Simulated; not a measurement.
**Molecular dynamics, with input and output: TiH3ClO3 (part 1 of 4)**

TiH3ClO3, computed with RHF/def2-SVP.

It belongs to a series of runs on one base structure; here: dynamics from the start. Figures and captions count atoms from 1; the log counts them from 0 in places.

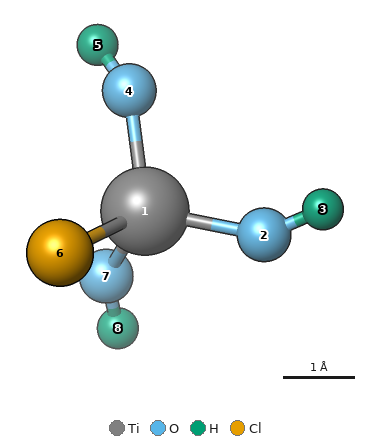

*The input geometry (ball-and-stick view, seen at a tilt; atoms are numbered from 1 in the order of the input). Sticks mark near contacts.*

Bond lengths as drawn: Cl–Ti 2.25 Å, H–O 0.94 Å and O–Ti 1.75 Å.

Input:
```yaml
crystal:
  periodic: [false, false, false]
  atoms:
    - { symbol: Ti, position_ang: [-0.153315, -0.141506, 0.061623] }
    - { symbol: O, position_ang: [-0.452133, -0.033303, 1.783587] }
    - { symbol: H, position_ang: [-0.091572, 0.190364, 2.626186] }
    - { symbol: O, position_ang: [1.570744, -0.173177, -0.243316] }
    - { symbol: H, position_ang: [2.26459, -0.550071, -0.759626] }
    - { symbol: Cl, position_ang: [-1.045993, 1.659946, -0.953901] }
    - { symbol: O, position_ang: [-0.89893, -1.588724, -0.583102] }
    - { symbol: H, position_ang: [-1.544991, -2.26223, -0.445351] }
basis:
  gaussian: { orbitals: def2-SVP }
hamiltonian:
  xc: hf
md:
  timestep: 0.25
  n_steps: 98
  ensemble: nve
  temperature: 1500.0
  initial_velocities: maxwell_boltzmann
  seed: 968004
```

Launch command:
```bash
dft run input.yaml --threads 2 --pin off --max-ram 3072MiB --backend cpu --events-out ev --progress --plain --runs-dir out
```

The program's output:
```
Engine: dft, aarch64-unknown-linux-gnu
Functional definition: HF
  exchange = exact_x
  correlation = 0
1154 factors; integrals over basis functions are off by at most 2.7e-4 eV
mean field evaluation 1: about -41733.2085 eV, gradient 6.9e1 eV
mean field evaluation 2: about -41733.3051 eV, gradient 6.9e1 eV
mean field evaluation 4: about -41742.5765 eV, gradient 6.6e0 eV
mean field evaluation 8: about -41742.7169 eV, gradient 6.1e-1 eV
mean field -41742.71843444 eV, -1534.0166082349 hartree, gradient 6.4e-5 eV, S^2 0.000000; 0 other end points of the search recorded, 0 dependent functions left out
the calculation of the forces begins
reference -41742.71843444 eV, -1534.0166082349 hartree; 33, 33 occupied and 73, 73 virtual orbitals, 1154 factors
md step     0: t =     0.00 fs  T =  1500.0 K  F+E_penalty+E_count = -41742.71843444 eV  E_kin = 1.163340 eV  conserved = -41741.55509445 eV  (40 SCF iters)
these checks for a lower state are left out or cut short: starts, cluster_reference, orbital_swaps, neighbouring_geometries, increment
1154 factors; integrals over basis functions are off by at most 2.7e-4 eV
mean field evaluation 16: about -41742.7151 eV, gradient 1.1e0 eV
mean field -41742.71741853 eV, -1534.0165709010 hartree, gradient 1.3e-5 eV, S^2 0.000000; 0 other end points of the search recorded, 0 dependent functions left out
the calculation of the forces begins
reference -41742.71741853 eV, -1534.0165709010 hartree; 33, 33 occupied and 73, 73 virtual orbitals, 1154 factors
md step     1: t =     0.25 fs  T =  1498.7 K  F+E_penalty+E_count = -41742.71741853 eV  E_kin = 1.162366 eV  conserved = -41741.55505217 eV  (41 SCF iters)
[... from here on the SCF iterations and repeated set-up lines of each step are left out, up to the last step ...]
md step     2: t =     0.50 fs  T =  1495.4 K  F+E_penalty+E_count = -41742.71474505 eV  E_kin = 1.159742 eV  conserved = -41741.55500308 eV  (41 SCF iters)
md step     3: t =     0.75 fs  T =  1490.7 K  F+E_penalty+E_count = -41742.71106666 eV  E_kin = 1.156111 eV  conserved = -41741.55495575 eV  (41 SCF iters)
md step     4: t =     1.00 fs  T =  1485.5 K  F+E_penalty+E_count = -41742.70703208 eV  E_kin = 1.152113 eV  conserved = -41741.55491887 eV  (41 SCF iters)
md step     5: t =     1.25 fs  T =  1480.6 K  F+E_penalty+E_count = -41742.70315685 eV  E_kin = 1.148258 eV  conserved = -41741.55489931 eV  (42 SCF iters)
md step     6: t =     1.50 fs  T =  1476.1 K  F+E_penalty+E_count = -41742.69972023 eV  E_kin = 1.144820 eV  conserved = -41741.55490060 eV  (42 SCF iters)
md step     7: t =     1.75 fs  T =  1472.2 K  F+E_penalty+E_count = -41742.69671163 eV  E_kin = 1.141789 eV  conserved = -41741.55492219 eV  (42 SCF iters)
md step     8: t =     2.00 fs  T =  1468.5 K  F+E_penalty+E_count = -41742.69383838 eV  E_kin = 1.138879 eV  conserved = -41741.55495953 eV  (42 SCF iters)
md step     9: t =     2.25 fs  T =  1464.2 K  F+E_penalty+E_count = -41742.69059235 eV  E_kin = 1.135587 eV  conserved = -41741.55500528 eV  (41 SCF iters)
md step    10: t =     2.50 fs  T =  1458.7 K  F+E_penalty+E_count = -41742.68635877 eV  E_kin = 1.131308 eV  conserved = -41741.55505090 eV  (42 SCF iters)
md step    11: t =     2.75 fs  T =  1451.2 K  F+E_penalty+E_count = -41742.68054281 eV  E_kin = 1.125454 eV  conserved = -41741.55508844 eV  (41 SCF iters)
md step    12: t =     3.00 fs  T =  1441.0 K  F+E_penalty+E_count = -41742.67268732 eV  E_kin = 1.117575 eV  conserved = -41741.55511192 eV  (41 SCF iters)
md step    13: t =     3.25 fs  T =  1427.9 K  F+E_penalty+E_count = -41742.66256073 eV  E_kin = 1.107442 eV  conserved = -41741.55511833 eV  (42 SCF iters)
md step    14: t =     3.50 fs  T =  1412.0 K  F+E_penalty+E_count = -41742.65020127 eV  E_kin = 1.095094 eV  conserved = -41741.55510713 eV  (42 SCF iters)
md step    15: t =     3.75 fs  T =  1393.6 K  F+E_penalty+E_count = -41742.63591729 eV  E_kin = 1.080836 eV  conserved = -41741.55508091 eV  (41 SCF iters)
md step    16: t =     4.00 fs  T =  1373.5 K  F+E_penalty+E_count = -41742.62024537 eV  E_kin = 1.065201 eV  conserved = -41741.55504398 eV  (42 SCF iters)
md step    17: t =     4.25 fs  T =  1352.4 K  F+E_penalty+E_count = -41742.60387970 eV  E_kin = 1.048878 eV  conserved = -41741.55500198 eV  (42 SCF iters)
md step    18: t =     4.50 fs  T =  1331.5 K  F+E_penalty+E_count = -41742.58758312 eV  E_kin = 1.032623 eV  conserved = -41741.55496017 eV  (42 SCF iters)
md step    19: t =     4.75 fs  T =  1311.5 K  F+E_penalty+E_count = -41742.57209611 eV  E_kin = 1.017172 eV  conserved = -41741.55492404 eV  (68 SCF iters)
md step    20: t =     5.00 fs  T =  1293.5 K  F+E_penalty+E_count = -41742.55805008 eV  E_kin = 1.003152 eV  conserved = -41741.55489795 eV  (41 SCF iters)
md step    21: t =     5.25 fs  T =  1277.8 K  F+E_penalty+E_count = -41742.54589690 eV  E_kin = 0.991012 eV  conserved = -41741.55488493 eV  (42 SCF iters)
md step    22: t =     5.50 fs  T =  1264.9 K  F+E_penalty+E_count = -41742.53585946 eV  E_kin = 0.980973 eV  conserved = -41741.55488654 eV  (43 SCF iters)
md step    23: t =     5.75 fs  T =  1254.6 K  F+E_penalty+E_count = -41742.52790694 eV  E_kin = 0.973004 eV  conserved = -41741.55490253 eV  (43 SCF iters)
md step    24: t =     6.00 fs  T =  1246.6 K  F+E_penalty+E_count = -41742.52175763 eV  E_kin = 0.966826 eV  conserved = -41741.55493134 eV  (42 SCF iters)
md step    25: t =     6.25 fs  T =  1240.3 K  F+E_penalty+E_count = -41742.51690787 eV  E_kin = 0.961938 eV  conserved = -41741.55496989 eV  (42 SCF iters)
md step    26: t =     6.50 fs  T =  1234.8 K  F+E_penalty+E_count = -41742.51268582 eV  E_kin = 0.957673 eV  conserved = -41741.55501292 eV  (42 SCF iters)
md step    27: t =     6.75 fs  T =  1229.1 K  F+E_penalty+E_count = -41742.50832923 eV  E_kin = 0.953274 eV  conserved = -41741.55505519 eV  (43 SCF iters)
md step    28: t =     7.00 fs  T =  1222.3 K  F+E_penalty+E_count = -41742.50307511 eV  E_kin = 0.947984 eV  conserved = -41741.55509076 eV  (43 SCF iters)
md step    29: t =     7.25 fs  T =  1213.5 K  F+E_penalty+E_count = -41742.49625679 eV  E_kin = 0.941143 eV  conserved = -41741.55511409 eV  (42 SCF iters)
md step    30: t =     7.50 fs  T =  1202.1 K  F+E_penalty+E_count = -41742.48739427 eV  E_kin = 0.932273 eV  conserved = -41741.55512095 eV  (43 SCF iters)
md step    31: t =     7.75 fs  T =  1187.7 K  F+E_penalty+E_count = -41742.47626411 eV  E_kin = 0.921155 eV  conserved = -41741.55510895 eV  (43 SCF iters)
md step    32: t =     8.00 fs  T =  1170.6 K  F+E_penalty+E_count = -41742.46293691 eV  E_kin = 0.907858 eV  conserved = -41741.55507932 eV  (43 SCF iters)
md step    33: t =     8.25 fs  T =  1151.1 K  F+E_penalty+E_count = -41742.44776770 eV  E_kin = 0.892732 eV  conserved = -41741.55503563 eV  (43 SCF iters)
md step    34: t =     8.50 fs  T =  1130.0 K  F+E_penalty+E_count = -41742.43134066 eV  E_kin = 0.876356 eV  conserved = -41741.55498453 eV  (43 SCF iters)
md step    35: t =     8.75 fs  T =  1108.1 K  F+E_penalty+E_count = -41742.41436923 eV  E_kin = 0.859435 eV  conserved = -41741.55493442 eV  (43 SCF iters)
md step    36: t =     9.00 fs  T =  1086.5 K  F+E_penalty+E_count = -41742.39756942 eV  E_kin = 0.842675 eV  conserved = -41741.55489411 eV  (43 SCF iters)
md step    37: t =     9.25 fs  T =  1065.9 K  F+E_penalty+E_count = -41742.38152844 eV  E_kin = 0.826658 eV  conserved = -41741.55487016 eV  (43 SCF iters)
md step    38: t =     9.50 fs  T =  1046.6 K  F+E_penalty+E_count = -41742.36659907 eV  E_kin = 0.811732 eV  conserved = -41741.55486666 eV  (43 SCF iters)
md step    39: t =     9.75 fs  T =  1028.9 K  F+E_penalty+E_count = -41742.35283911 eV  E_kin = 0.797956 eV  conserved = -41741.55488349 eV  (42 SCF iters)
md step    40: t =    10.00 fs  T =  1012.3 K  F+E_penalty+E_count = -41742.34001170 eV  E_kin = 0.785095 eV  conserved = -41741.55491663 eV  (43 SCF iters)
md step    41: t =    10.25 fs  T =   996.3 K  F+E_penalty+E_count = -41742.32764462 eV  E_kin = 0.772685 eV  conserved = -41741.55495914 eV  (43 SCF iters)
md step    42: t =    10.50 fs  T =   980.1 K  F+E_penalty+E_count = -41742.31513380 eV  E_kin = 0.760131 eV  conserved = -41741.55500275 eV  (43 SCF iters)
md step    43: t =    10.75 fs  T =   963.0 K  F+E_penalty+E_count = -41742.30186735 eV  E_kin = 0.746828 eV  conserved = -41741.55503957 eV  (43 SCF iters)
md step    44: t =    11.00 fs  T =   944.2 K  F+E_penalty+E_count = -41742.28734433 eV  E_kin = 0.732281 eV  conserved = -41741.55506359 eV  (43 SCF iters)
md step    45: t =    11.25 fs  T =   923.5 K  F+E_penalty+E_count = -41742.27126593 eV  E_kin = 0.716195 eV  conserved = -41741.55507140 eV  (43 SCF iters)
md step    46: t =    11.50 fs  T =   900.7 K  F+E_penalty+E_count = -41742.25358619 eV  E_kin = 0.698524 eV  conserved = -41741.55506252 eV  (43 SCF iters)
md step    47: t =    11.75 fs  T =   876.1 K  F+E_penalty+E_count = -41742.23451804 eV  E_kin = 0.679479 eV  conserved = -41741.55503904 eV  (43 SCF iters)
md step    48: t =    12.00 fs  T =   850.3 K  F+E_penalty+E_count = -41742.21449938 eV  E_kin = 0.659494 eV  conserved = -41741.55500495 eV  (43 SCF iters)
md step    49: t =    12.25 fs  T =   824.1 K  F+E_penalty+E_count = -41742.19412929 eV  E_kin = 0.639164 eV  conserved = -41741.55496534 eV  (43 SCF iters)
md step    50: t =    12.50 fs  T =   798.3 K  F+E_penalty+E_count = -41742.17408678 eV  E_kin = 0.619161 eV  conserved = -41741.55492560 eV  (43 SCF iters)
md step    51: t =    12.75 fs  T =   773.8 K  F+E_penalty+E_count = -41742.15504458 eV  E_kin = 0.600154 eV  conserved = -41741.55489073 eV  (68 SCF iters)
md step    52: t =    13.00 fs  T =   751.4 K  F+E_penalty+E_count = -41742.13758854 eV  E_kin = 0.582724 eV  conserved = -41741.55486488 eV  (43 SCF iters)
md step    53: t =    13.25 fs  T =   731.5 K  F+E_penalty+E_count = -41742.12215102 eV  E_kin = 0.567300 eV  conserved = -41741.55485100 eV  (43 SCF iters)
md step    54: t =    13.50 fs  T =   714.5 K  F+E_penalty+E_count = -41742.10896366 eV  E_kin = 0.554113 eV  conserved = -41741.55485056 eV  (43 SCF iters)
md step    55: t =    13.75 fs  T =   700.4 K  F+E_penalty+E_count = -41742.09803344 eV  E_kin = 0.543170 eV  conserved = -41741.55486365 eV  (43 SCF iters)
md step    56: t =    14.00 fs  T =   688.9 K  F+E_penalty+E_count = -41742.08914284 eV  E_kin = 0.534254 eV  conserved = -41741.55488871 eV  (43 SCF iters)
md step    57: t =    14.25 fs  T =   679.4 K  F+E_penalty+E_count = -41742.08187505 eV  E_kin = 0.526952 eV  conserved = -41741.55492288 eV  (43 SCF iters)
md step    58: t =    14.50 fs  T =   671.4 K  F+E_penalty+E_count = -41742.07566178 eV  E_kin = 0.520700 eV  conserved = -41741.55496202 eV  (43 SCF iters)
md step    59: t =    14.75 fs  T =   663.8 K  F+E_penalty+E_count = -41742.06985069 eV  E_kin = 0.514850 eV  conserved = -41741.55500113 eV  (43 SCF iters)
md step    60: t =    15.00 fs  T =   656.0 K  F+E_penalty+E_count = -41742.06378685 eV  E_kin = 0.508752 eV  conserved = -41741.55503481 eV  (43 SCF iters)
md step    61: t =    15.25 fs  T =   647.1 K  F+E_penalty+E_count = -41742.05690043 eV  E_kin = 0.501843 eV  conserved = -41741.55505785 eV  (43 SCF iters)
md step    62: t =    15.50 fs  T =   636.6 K  F+E_penalty+E_count = -41742.04879035 eV  E_kin = 0.493724 eV  conserved = -41741.55506601 eV  (43 SCF iters)
md step    63: t =    15.75 fs  T =   624.4 K  F+E_penalty+E_count = -41742.03929188 eV  E_kin = 0.484235 eV  conserved = -41741.55505685 eV  (43 SCF iters)
md step    64: t =    16.00 fs  T =   610.5 K  F+E_penalty+E_count = -41742.02851573 eV  E_kin = 0.473485 eV  conserved = -41741.55503030 eV  (43 SCF iters)
md step    65: t =    16.25 fs  T =   595.5 K  F+E_penalty+E_count = -41742.01684845 eV  E_kin = 0.461859 eV  conserved = -41741.55498922 eV  (43 SCF iters)
md step    66: t =    16.50 fs  T =   580.2 K  F+E_penalty+E_count = -41742.00490768 eV  E_kin = 0.449968 eV  conserved = -41741.55493919 eV  (43 SCF iters)
md step    67: t =    16.75 fs  T =   565.5 K  F+E_penalty+E_count = -41741.99345485 eV  E_kin = 0.438567 eV  conserved = -41741.55488788 eV  (43 SCF iters)
md step    68: t =    17.00 fs  T =   552.4 K  F+E_penalty+E_count = -41741.98327570 eV  E_kin = 0.428432 eV  conserved = -41741.55484373 eV  (42 SCF iters)
md step    69: t =    17.25 fs  T =   541.8 K  F+E_penalty+E_count = -41741.97504874 eV  E_kin = 0.420234 eV  conserved = -41741.55481442 eV  (43 SCF iters)
md step    70: t =    17.50 fs  T =   534.4 K  F+E_penalty+E_count = -41741.96922647 eV  E_kin = 0.414421 eV  conserved = -41741.55480519 eV  (43 SCF iters)
md step    71: t =    17.75 fs  T =   530.1 K  F+E_penalty+E_count = -41741.96595415 eV  E_kin = 0.411136 eV  conserved = -41741.55481771 eV  (42 SCF iters)
md step    72: t =    18.00 fs  T =   528.9 K  F+E_penalty+E_count = -41741.96504409 eV  E_kin = 0.410194 eV  conserved = -41741.55484964 eV  (43 SCF iters)
md step    73: t =    18.25 fs  T =   530.1 K  F+E_penalty+E_count = -41741.96601134 eV  E_kin = 0.411116 eV  conserved = -41741.55489539 eV  (43 SCF iters)
md step    74: t =    18.50 fs  T =   532.8 K  F+E_penalty+E_count = -41741.96816199 eV  E_kin = 0.413215 eV  conserved = -41741.55494670 eV  (43 SCF iters)
md step    75: t =    18.75 fs  T =   536.0 K  F+E_penalty+E_count = -41741.97071686 eV  E_kin = 0.415722 eV  conserved = -41741.55499529 eV  (43 SCF iters)
md step    76: t =    19.00 fs  T =   538.8 K  F+E_penalty+E_count = -41741.97294198 eV  E_kin = 0.417908 eV  conserved = -41741.55503378 eV  (43 SCF iters)
md step    77: t =    19.25 fs  T =   540.5 K  F+E_penalty+E_count = -41741.97426335 eV  E_kin = 0.419206 eV  conserved = -41741.55505712 eV  (43 SCF iters)
md step    78: t =    19.50 fs  T =   540.6 K  F+E_penalty+E_count = -41741.97434651 eV  E_kin = 0.419283 eV  conserved = -41741.55506309 eV  (43 SCF iters)
md step    79: t =    19.75 fs  T =   539.1 K  F+E_penalty+E_count = -41741.97313166 eV  E_kin = 0.418079 eV  conserved = -41741.55505228 eV  (43 SCF iters)
md step    80: t =    20.00 fs  T =   536.1 K  F+E_penalty+E_count = -41741.97082453 eV  E_kin = 0.415797 eV  conserved = -41741.55502762 eV  (43 SCF iters)
md step    81: t =    20.25 fs  T =   532.3 K  F+E_penalty+E_count = -41741.96785017 eV  E_kin = 0.412857 eV  conserved = -41741.55499361 eV  (43 SCF iters)
md step    82: t =    20.50 fs  T =   528.4 K  F+E_penalty+E_count = -41741.96478122 eV  E_kin = 0.409826 eV  conserved = -41741.55495543 eV  (43 SCF iters)
md step    83: t =    20.75 fs  T =   525.2 K  F+E_penalty+E_count = -41741.96225400 eV  E_kin = 0.407336 eV  conserved = -41741.55491849 eV  (67 SCF iters)
md step    84: t =    21.00 fs  T =   523.5 K  F+E_penalty+E_count = -41741.96088290 eV  E_kin = 0.405996 eV  conserved = -41741.55488732 eV  (44 SCF iters)
md step    85: t =    21.25 fs  T =   523.9 K  F+E_penalty+E_count = -41741.96118500 eV  E_kin = 0.406319 eV  conserved = -41741.55486575 eV  (43 SCF iters)
md step    86: t =    21.50 fs  T =   526.9 K  F+E_penalty+E_count = -41741.96351924 eV  E_kin = 0.408663 eV  conserved = -41741.55485607 eV  (43 SCF iters)
md step    87: t =    21.75 fs  T =   532.8 K  F+E_penalty+E_count = -41741.96804746 eV  E_kin = 0.413188 eV  conserved = -41741.55485962 eV  (43 SCF iters)
md step    88: t =    22.00 fs  T =   541.3 K  F+E_penalty+E_count = -41741.97471607 eV  E_kin = 0.419841 eV  conserved = -41741.55487531 eV  (43 SCF iters)
md step    89: t =    22.25 fs  T =   552.3 K  F+E_penalty+E_count = -41741.98326456 eV  E_kin = 0.428363 eV  conserved = -41741.55490159 eV  (43 SCF iters)
md step    90: t =    22.50 fs  T =   565.2 K  F+E_penalty+E_count = -41741.99325340 eV  E_kin = 0.438318 eV  conserved = -41741.55493544 eV  (43 SCF iters)
md step    91: t =    22.75 fs  T =   579.1 K  F+E_penalty+E_count = -41742.00411336 eV  E_kin = 0.449141 eV  conserved = -41741.55497279 eV  (44 SCF iters)
md step    92: t =    23.00 fs  T =   593.4 K  F+E_penalty+E_count = -41742.01521064 eV  E_kin = 0.460202 eV  conserved = -41741.55500898 eV  (44 SCF iters)
md step    93: t =    23.25 fs  T =   607.2 K  F+E_penalty+E_count = -41742.02592201 eV  E_kin = 0.470883 eV  conserved = -41741.55503932 eV  (43 SCF iters)
md step    94: t =    23.50 fs  T =   619.7 K  F+E_penalty+E_count = -41742.03571145 eV  E_kin = 0.480652 eV  conserved = -41741.55505929 eV  (43 SCF iters)
md step    95: t =    23.75 fs  T =   630.7 K  F+E_penalty+E_count = -41742.04420007 eV  E_kin = 0.489134 eV  conserved = -41741.55506566 eV  (43 SCF iters)
md step    96: t =    24.00 fs  T =   639.7 K  F+E_penalty+E_count = -41742.05121764 eV  E_kin = 0.496161 eV  conserved = -41741.55505705 eV  (43 SCF iters)
md step    97: t =    24.25 fs  T =   647.0 K  F+E_penalty+E_count = -41742.05682621 eV  E_kin = 0.501792 eV  conserved = -41741.55503428 eV  (43 SCF iters)
these checks for a lower state are left out or cut short: starts, cluster_reference, orbital_swaps, neighbouring_geometries, increment
1154 factors; integrals over basis functions are off by at most 3.1e-4 eV
mean field evaluation 960: about -41742.0613 eV, gradient 1.1e-5 eV
mean field -41742.06130869 eV, -1533.9924593091 hartree, gradient 1.1e-5 eV, S^2 0.000000; 0 other end points of the search recorded, 0 dependent functions left out
the calculation of the forces begins
reference -41742.06130869 eV, -1533.9924593091 hartree; 33, 33 occupied and 73, 73 virtual orbitals, 1154 factors
1154 factors; integrals over basis functions are off by at most 3.1e-4 eV
mean field -41742.06130869 eV, -1533.9924593091 hartree, gradient 1.1e-5 eV, S^2 0.000000; 1 other end points of the search recorded, 0 dependent functions left out
the calculation of the forces begins
reference -41742.06130869 eV, -1533.9924593091 hartree; 33, 33 occupied and 73, 73 virtual orbitals, 1154 factors
md step    98: t =    24.50 fs  T =   652.8 K  F+E_penalty+E_count = -41742.06130869 eV  E_kin = 0.506308 eV  conserved = -41741.55500065 eV  (70 SCF iters)
```

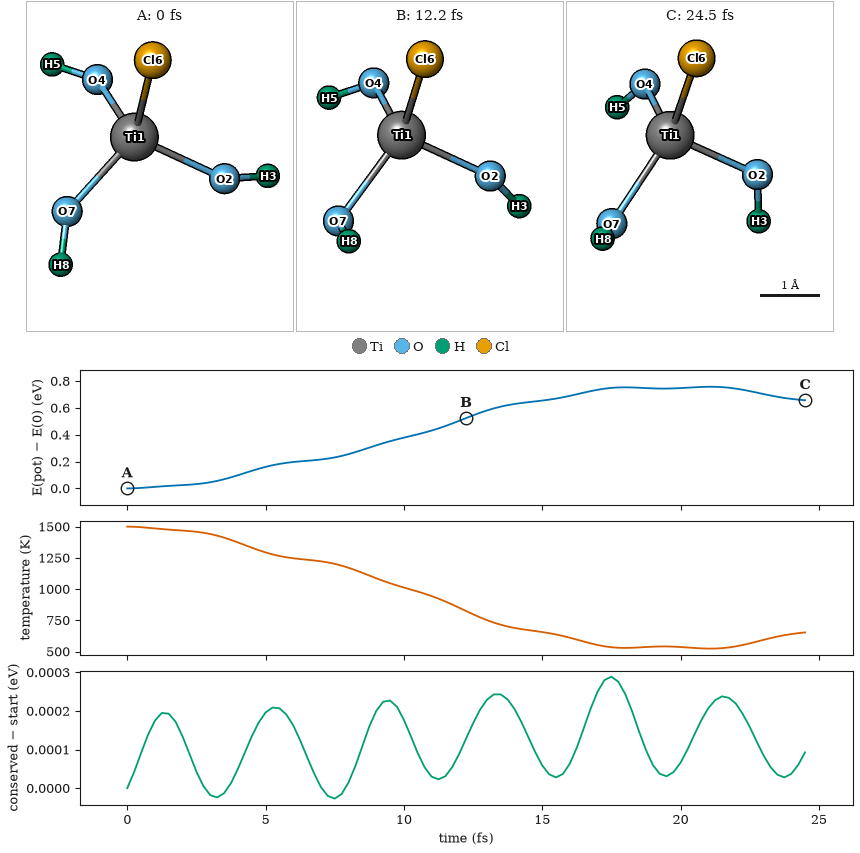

*Frames of the molecular dynamics (ball-and-stick, seen at a tilt) above the curves, on which the letters mark them.*

The trajectory kept here has 99 frames over 24.5 fs. The temperature starts at 1500 K, ranges from 523 to 1500 K and averages 604 K over the second half. The potential energy ends 0.657 eV above its first value. The conserved quantity stays within 0.00032 eV. After an unweighted best fit of the last frame on the first, the root-mean-square displacement is 0.46 Å, and H3 has moved furthest (0.77 Å).

Timing: the run behind this (8 atoms in its input) took 3.3 min of wall time on 2 threads of Arm Neoverse V1, with a peak memory of 0.24 GiB. The host was shared with other jobs. The program was a development build.
